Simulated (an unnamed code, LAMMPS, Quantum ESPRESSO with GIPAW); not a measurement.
# NMR parameters of a model of borate glass, B12K6O21, part 3 of 3

LAMMPS, the unnamed code and Quantum ESPRESSO with GIPAW; PBE.

So far. Step 3 (Electric field gradients): The largest coupling is 7.8 MHz, on O19 (bridging B-O-B).

### 5. Shieldings

Level of this step: DFT, PBE, plane-wave PAW (pslibrary 1.0.0 recipes), scalar-relativistic, GIPAW shieldings (Quantum ESPRESSO with GIPAW).

A weak, long-wave magnetic field induces currents, and the field that they make at each nucleus is its shielding.

nmr.in reads:

```
&inputgipaw
  job = 'nmr'
  prefix = 'x'
  tmp_dir = './tmp/'
  restart_mode = 'from_scratch'
  verbosity = 'low'
  q_gipaw = 0.01
  spline_ps = .true.
  conv_threshold = 1.0d-12
  use_nmr_macroscopic_shape = .false.
  pawproj(1) = .true.
  pawproj(2) = .true.
  pawproj(3) = .true.
/
```

Command:

```sh
> mpirun -np 4 gipaw.x -in nmr.in > nmr.out
```

The program printed:

```text
[banner, memory and clock lines left out]
[a note of our patched build left out]

     Parallelizing q-star over 1 images

     IMPORTANT: XC functional enforced from input :
     Exchange-correlation= PBE
                           (   1   4   3   4   0   0   0)
     Any further DFT definition will be discarded
     Please, verify this is what you really want

     Check: negative core charge=   -0.000004

     negative rho (up, down):  7.838E-05 0.000E+00
[...]
projs nearly linearly dependent: l=0  n1,n2= 1, 2  s=  0.99585241
[...]
alpha_pv=     58.1094 eV

     spline_ps is .false., expect some extrapolation errors

     q-space interpolation up to    60.00 Rydberg

     GIPAW job: nmr
     NMR macroscopic correction: no
[...]
Computing the magnetic susceptibility     isolve=0    ethr=  0.1000E-11
     Starting from scratch
     k-point #    1 of     1      pool #  1

     End of magnetic susceptibility calculation

     f-sum rule (1st term):
          -209.3033          0.0803          0.1159
             0.0838       -209.2721          0.1010
             0.1085          0.1022       -209.3220

     f-sum rule (2nd term):
            -3.9351          0.0018         -0.0050
             0.0012         -3.9382          0.0054
            -0.0066          0.0056         -3.9305

     f-sum rule (should be  -213.2242):
          -213.2384          0.0821          0.1108
             0.0850       -213.2103          0.1064
             0.1019          0.1078       -213.2525

[... susceptibilities left out ...]
     Contributions to the NMR chemical shifts: -------------------------------

     Macroscopic shape contribution in ppm:                    0.00
             0.0000          0.0000          0.0000
             0.0000          0.0000          0.0000
             0.0000          0.0000          0.0000

     Core contribution in ppm:

     Atom  1  B   pos: (  0.518610  0.757940  0.621973)  core sigma:         165.26
     Atom  2  B   pos: (  0.606650  0.491084  0.163789)  core sigma:         165.26
     Atom  3  B   pos: (  0.748729  0.268997  0.974210)  core sigma:         165.26
     Atom  4  B   pos: (  0.762400  0.787657  0.281762)  core sigma:         165.26
     Atom  5  B   pos: (  0.244540  0.330703  0.718162)  core sigma:         165.26
[...]
Atom 12  B   pos: (  0.039379  0.139248  0.933419)  core sigma:         165.26
     Atom 13  K   pos: (  0.210628  0.663174  0.262902)  core sigma:        1193.41
     Atom 14  K   pos: (  0.015517  0.653048  0.651919)  core sigma:        1193.41
     Atom 15  K   pos: (  0.328139  0.265767  0.075884)  core sigma:        1193.41
     Atom 16  K   pos: (  0.789879  0.768838  0.968762)  core sigma:        1193.41
     Atom 17  K   pos: (  0.187601  1.027427  0.521462)  core sigma:        1193.41
     Atom 18  K   pos: (  0.840702  0.153026  0.333745)  core sigma:        1193.41
     Atom 19  O   pos: (  0.483130  0.437215  0.308453)  core sigma:         271.07
     Atom 20  O   pos: (  0.485935  0.600518  0.033734)  core sigma:         271.07
     Atom 21  O   pos: (  0.749601  0.415432  0.843562)  core sigma:         271.07
     Atom 22  O   pos: (  0.627059  0.911265  0.227374)  core sigma:         271.07
     Atom 23  O   pos: (  0.475785  0.114501  0.360691)  core sigma:         271.07
[...]
Atom 39  O   pos: (  0.359412  0.748128  0.553774)  core sigma:         271.07

     Bare contribution in ppm:

     Atom  1  B   pos: (  0.518610  0.757940  0.621973)  bare sigma:         -54.01
[...]
Atom  2  B   pos: (  0.606650  0.491084  0.163789)  bare sigma:         -47.15
[...]
Atom  3  B   pos: (  0.748729  0.268997  0.974210)  bare sigma:         -45.83
[...]
Atom  4  B   pos: (  0.762400  0.787657  0.281762)  bare sigma:         -54.64
[...]
Atom 15  K   pos: (  0.328139  0.265767  0.075884)  Total sigma:        1129.79
[...]
K      15    anisotropy:     51.64    eta:    0.6930
[...]
Atom 16  K   pos: (  0.789879  0.768838  0.968762)  Total sigma:        1193.74
[...]
K      16    anisotropy:     39.57    eta:    0.5691
[...]
Atom 17  K   pos: (  0.187601  1.027427  0.521462)  Total sigma:        1140.26
[...]
K      17    anisotropy:    -72.44    eta:    0.7642
[...]
Atom 18  K   pos: (  0.840702  0.153026  0.333745)  Total sigma:        1202.17
[...]
K      18    anisotropy:     42.59    eta:    0.9938
[...]
Atom 19  O   pos: (  0.483130  0.437215  0.308453)  Total sigma:         169.22
[...]
O      19    anisotropy:    -33.49    eta:    0.9325
[...]
Atom 20  O   pos: (  0.485935  0.600518  0.033734)  Total sigma:         133.69
[...]
O      20    anisotropy:    154.62    eta:    0.6134
[...]
Atom 21  O   pos: (  0.749601  0.415432  0.843562)  Total sigma:         148.23
[...]
O      21    anisotropy:   -104.02    eta:    0.8147
[...]
Atom 22  O   pos: (  0.627059  0.911265  0.227374)  Total sigma:         153.15
[...]
O      22    anisotropy:    144.26    eta:    0.9922
[...]
Atom 23  O   pos: (  0.475785  0.114501  0.360691)  Total sigma:         130.07
[...]
O      23    anisotropy:    125.66    eta:    0.4814
[...]
Atom 24  O   pos: (  0.941643  0.227914  1.022571)  Total sigma:         127.38
[...]
O      24    anisotropy:   -141.23    eta:    0.7278
[...]
Atom 25  O   pos: (  0.643666  0.618867  0.643772)  Total sigma:         144.92
[...]
O      25    anisotropy:   -121.12    eta:    0.7628
[...]
Atom 26  O   pos: (  0.747102  0.611344  0.226682)  Total sigma:         152.25
[...]
O      26    anisotropy:    -97.09    eta:    0.5429
[...]
Atom 27  O   pos: (  0.692112  0.100081  0.892230)  Total sigma:         144.42
[...]
O      27    anisotropy:    -90.33    eta:    0.7202
[...]
Atom 28  O   pos: (  0.678220  0.334793  0.077060)  Total sigma:         175.77
[...]
O      28    anisotropy:     41.61    eta:    0.5490
[...]
Atom 29  O   pos: (  0.292512  0.317280  0.543235)  Total sigma:         135.91
[...]
O      29    anisotropy:    108.18    eta:    0.9345
[...]
Atom 30  O   pos: (  0.235992  0.743074  0.934755)  Total sigma:         154.29
[...]
O      30    anisotropy:    -91.57    eta:    0.5830
[...]
Atom 31  O   pos: (  0.108349  0.217657  0.775951)  Total sigma:         124.70
[...]
O      31    anisotropy:    -90.07    eta:    0.8693
[...]
Atom 32  O   pos: (  0.393587 -0.011410  0.902934)  Total sigma:         171.30
[...]
O      32    anisotropy:    -96.93    eta:    0.7618
[...]
Atom 33  O   pos: (  0.089576 -0.031481  0.977017)  Total sigma:         130.39
[...]
O      33    anisotropy:   -111.33    eta:    0.8019
[...]
Atom 34  O   pos: (  0.312196  0.452170  0.836980)  Total sigma:         138.78
[...]
O      34    anisotropy:     28.36    eta:    0.9535
[...]
Atom 35  O   pos: (  0.612376  0.304914  0.577838)  Total sigma:         149.89
[...]
O      35    anisotropy:    111.41    eta:    0.8403
[...]
Atom 36  O   pos: (  0.602788  0.913654  0.690059)  Total sigma:         133.01
[...]
O      36    anisotropy:   -114.75    eta:    0.6582
[...]
Atom 37  O   pos: (  0.330421  0.974758  0.124277)  Total sigma:         146.36
[...]
O      37    anisotropy:     98.05    eta:    0.9055
[...]
Atom 38  O   pos: (  0.913423  0.847131  0.352814)  Total sigma:          96.09
[...]
O      38    anisotropy:    150.85    eta:    0.8824
[...]
Atom 39  O   pos: (  0.359412  0.748128  0.553774)  Total sigma:          82.84
[...]
O      39    anisotropy:    180.01    eta:    0.8849
[...]
```

This build of gipaw.x prints that it isn't audited and that its numbers are no references by themselves.

The f-sum rule, a check on cutoff and mesh, is missed by at most 0.028 electrons on its diagonal, or 7.3e-4 an atom. Its off-diagonal terms don't vanish on a single k-point.

### 6. NMR parameters atom by atom

A spectrum shows classes of sites and no single atoms, so each atom is labelled by its neighbours.

Reference lines, from the same functional and files: 11B: δ = (94.1 − σ) / 0.982, zero at BF3·OEt2, fitted to 4 measured sites in BN, Ca(BH4)2, CaB2Si2O8 and Na2Al2B2O7, with a scatter of 0.19 ppm (standard error over the points kept). Those crystals were relaxed in atoms and cell by the unnamed code on the PAW set used for this model (soft_1). The σ that goes into the line is σ_iso plus the shape term of a spherical sample, 8.5 ppm here. NaBH4 (an ordered model of a disordered phase, 8 ppm off the line) was left out of the boron fit.

The shieldings hold no macroscopic shape term. Neighbours count within bond cut-offs, each next neighbour once, also across a shared edge; Qn counts bridges to any network cation, and angles are those at anions between two network cations; modifiers count anions within a fixed reach (Li 2.6, Na and Ca 3.0, Sr 3.2, Ba 3.4, K 3.45 Å to O), and bonds to H stay out of an anion's mean; (×n) marks like atoms. Qn is a tetrahedron with n bridging anions; a number in brackets is a coordination number. C_Q is for 11B, 17O and 39K.

```
atom      surroundings   further  mean bond (Å)  bridge angle (°)  σ_iso (ppm)  span (ppm)  δ_iso (ppm)  C_Q (MHz)   η_Q
  B1              B[3]  next 2 B          1.388               138         73.1        78.8         12.8       2.20  0.71
  B2              B[4]  next 4 B          1.499               142         86.4        15.1         -0.8       0.94  0.48
  B3              B[4]  next 4 B          1.486               135         88.2        12.7         -2.6      -0.51  0.52
  B4              B[3]  next 2 B          1.394               149         72.1        66.3         13.7       2.12  0.91
  B5              B[3]  next 3 B          1.387               147         76.5        25.6          9.3       2.14  0.44
  B6              B[3]  next 3 B          1.371               142         75.6        12.3         10.2       2.26  0.24
  B7              B[3]  next 3 B          1.384               151         77.0        34.1          8.8       1.99  0.57
  B8              B[3]  next 3 B          1.377               134         72.0        21.5         13.9       2.45  0.22
  B9              B[4]  next 4 B          1.495               137         87.4         7.1         -1.8      -0.18  0.23
 B10              B[4]  next 4 B          1.505               142         85.0        19.6          0.6      -1.00  0.80
 B11              B[3]  next 3 B          1.389               155         77.7        13.9          8.1       2.21  0.09
 B12              B[3]  next 3 B          1.394               130         67.9        35.2         18.0       2.82  0.42
 K13              K[7]         -          2.855                 -       1177.4        32.2            -      -3.89  0.75
 K14              K[7]         -          2.946                 -       1200.1        38.7            -       5.70  0.91
 K15             K[10]         -          2.740                 -       1129.8        63.6            -       3.09  0.90
 K16             K[10]         -          2.999                 -       1193.7        47.1            -       3.53  0.86
 K17              K[8]         -          2.848                 -       1140.3        90.9            -      -4.00  0.91
 K18              K[6]         -          2.793                 -       1202.2        56.7            -       2.89  0.95
 O19    bridging B-O-B  near 2 K          1.460               138        169.2           -            -      -7.76  0.40
 O20    bridging B-O-B  near 3 K          1.461               153        133.7           -            -      -6.80  0.80
 O21    bridging B-O-B  near 2 K          1.428               132        148.2           -            -      -5.92  0.60
 O22    bridging B-O-B  near 2 K          1.413               161        153.1           -            -      -7.74  0.91
 O23    bridging B-O-B  near 3 K          1.474               167        130.1           -            -      -7.75  0.63
 O24    bridging B-O-B  near 2 K          1.453               118        127.4           -            -       6.44  0.80
 O25    bridging B-O-B  near 2 K          1.404               143        144.9           -            -      -6.63  0.87
 O26    bridging B-O-B  near 1 K          1.437               138        152.3           -            -      -6.46  0.23
 O27    bridging B-O-B  near 1 K          1.417               151        144.4           -            -      -6.88  0.53
 O28    bridging B-O-B  near 2 K          1.451               139        175.8           -            -      -7.42  0.24
 O29    bridging B-O-B  near 3 K          1.468               134        135.9           -            -      -6.67  0.78
 O30    bridging B-O-B  near 3 K          1.444               133        154.3           -            -      -6.46  0.56
 O31    bridging B-O-B  near 2 K          1.416               141        124.7           -            -      -7.03  0.66
 O32    bridging B-O-B  near 2 K          1.415               143        171.3           -            -      -7.25  0.63
 O33    bridging B-O-B  near 3 K          1.452               132        130.4           -            -      -6.60  0.90
 O34    bridging B-O-B  near 2 K          1.398               167        138.8           -            -      -7.60  0.20
 O35    bridging B-O-B  near 1 K          1.414               127        149.9           -            -      -6.07  0.59
 O36    bridging B-O-B  near 1 K          1.406               133        133.0           -            -      -5.91  0.52
 O37    bridging B-O-B  near 3 K          1.458               139        146.4           -            -      -7.33  0.68
 O38  non-bridging B-O  near 5 K          1.338                 -         96.1           -            -       4.34  0.29
 O39  non-bridging B-O  near 3 K          1.310                 -         82.8           -            -       4.83  0.23
```

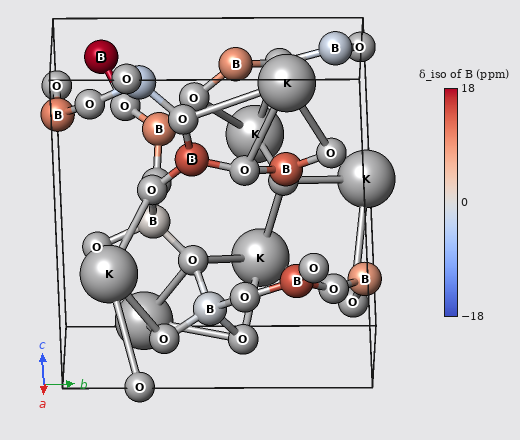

The B atoms coloured by δ_iso. Some periodic images of atoms are drawn too.

Gathered by surroundings (P_Q = |C_Q| (1 + η²/3)^½):

```
nucleus      surroundings  atoms  scale  mean (ppm)       range (ppm)  mean P_Q (MHz)
    11B              B[3]      8  δ_iso        11.9       8.1 to 18.0            2.37
    11B              B[4]      4  δ_iso        -1.2       -2.6 to 0.6            0.70
    17O  non-bridging B-O      2  σ_iso        89.5      82.8 to 96.1            4.63
    17O    bridging B-O-B     19  σ_iso       145.5    124.7 to 175.8            7.33
    39K              K[8]      1  σ_iso      1140.3                 -            4.53
    39K             K[10]      2  σ_iso      1161.8  1129.8 to 1193.7            3.71
    39K              K[7]      2  σ_iso      1188.8  1177.4 to 1200.1            5.34
    39K              K[6]      1  σ_iso      1202.2                 -            3.29
```

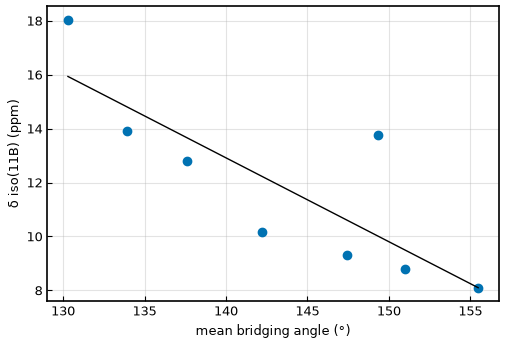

δ_iso of the B[3] sites against their mean bridging angle, with a straight-line fit.

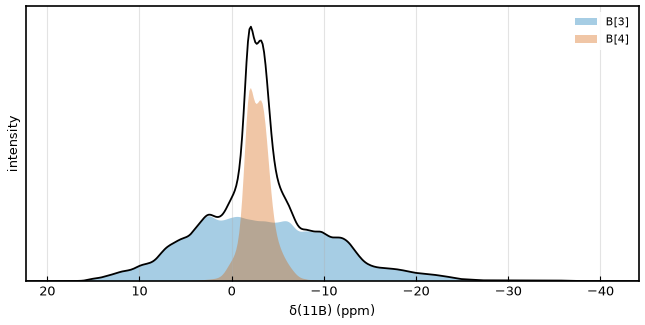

Simulated spectrum: 11B fast MAS, 7.05 T (96.3 MHz), central transition to second order, lines broadened by 1.2 ppm; rigid lattice, with dipolar and J couplings and satellite transitions left out. Well-separated maxima, weaker and overlapping ones left out (ppm: height): -2.1: 1.00.

### 7. Summary of results

| Property | Result |
| --- | --- |
| non-bridging anions per network cation | 0.17 |
| share of four-coordinate boron | 4 of 12 |
| 11B, B with 3 neighbours | 8 atoms, mean δ_iso 11.9 ppm, mean P_Q 2.37 MHz |
| 11B, B with 4 neighbours | 4 atoms, mean δ_iso -1.2 ppm, mean P_Q 0.70 MHz |
| 17O, non-bridging B-O | 2 atoms, mean σ_iso 89.5 ppm, mean P_Q 4.63 MHz |
| 17O, bridging B-O-B | 19 atoms, mean σ_iso 145.5 ppm, mean P_Q 7.33 MHz |
| 39K, K with 8 neighbours | 1 atom, mean σ_iso 1140.3 ppm, mean P_Q 4.53 MHz |
| 39K, K with 10 neighbours | 2 atoms, mean σ_iso 1161.8 ppm, mean P_Q 3.71 MHz |
| 39K, K with 7 neighbours | 2 atoms, mean σ_iso 1188.8 ppm, mean P_Q 5.34 MHz |
| 39K, K with 6 neighbours | 1 atom, mean σ_iso 1202.2 ppm, mean P_Q 3.29 MHz |

In words: The 39 atoms fall into 8 classes of surroundings; 11B covers δ_iso -2.6 to 18.0 ppm over B[3] and B[4]. Higher coordination shields B: the mean shift drops by 13 ppm for each further neighbour. Planar BO3 has the far larger coupling (P_Q 2.4 against 0.7 MHz), which broadens its line and pulls it towards the narrow BO4 line, the more so the weaker the magnet. Non-bridging oxygens have smaller couplings than bridging ones (mean P_Q 4.6 against 7.3 MHz), as their bonds to the modifiers are more ionic. Over the 8 sites of class B[3], δ_iso falls with the mean bridging angle, by 0.31 ppm for each degree (correlation -0.82; few points, so a rough guide). The cell shrank by 12.4 % in volume. The shares of structural units belong to this one small cell, cooled at 50 K/ps, and are not those of a real glass; strain and the lack of motion tend to raise C_Q of tetrahedral and modifier sites. In tests on four oxide crystals this set-up gave field gradients 4 to 9 % above those of a second PAW code at oxygen, and 6 % below at Al in corundum. The response used a single k-point, (¼, ¼, ¼). In tests on three oxide cells of about 25 atoms that left errors of 1 to 3.5 ppm on Si and Al, under 1 ppm on B, Li and H and 5 to 12 ppm on O (r.m.s., against a shifted 2×2×2 mesh); other nuclei were not tested. Spans missed by up to 10 ppm on Si and Al and by tens of ppm on O, so none are given for anions.

[Banner, clock, file and message-heading lines were taken out of the pw.x and gipaw.x logs.]

[Logs are printed without paths, hosts, clocks, repeated set-up lines and the standing remarks that a program may print on its own settings, such as how far it seeks lower states.]

[Hosts, paths, dates, database ids (printed as entryN), source tags and the programs' standing remarks are cut or masked in the printed files.]

[Where a shifted k mesh is named, it is that of the shielding runs; field gradients and relaxations by the unnamed code can have run on the unshifted mesh.]

[This study's Quantum ESPRESSO runs used a patched development version (8.0dev).]
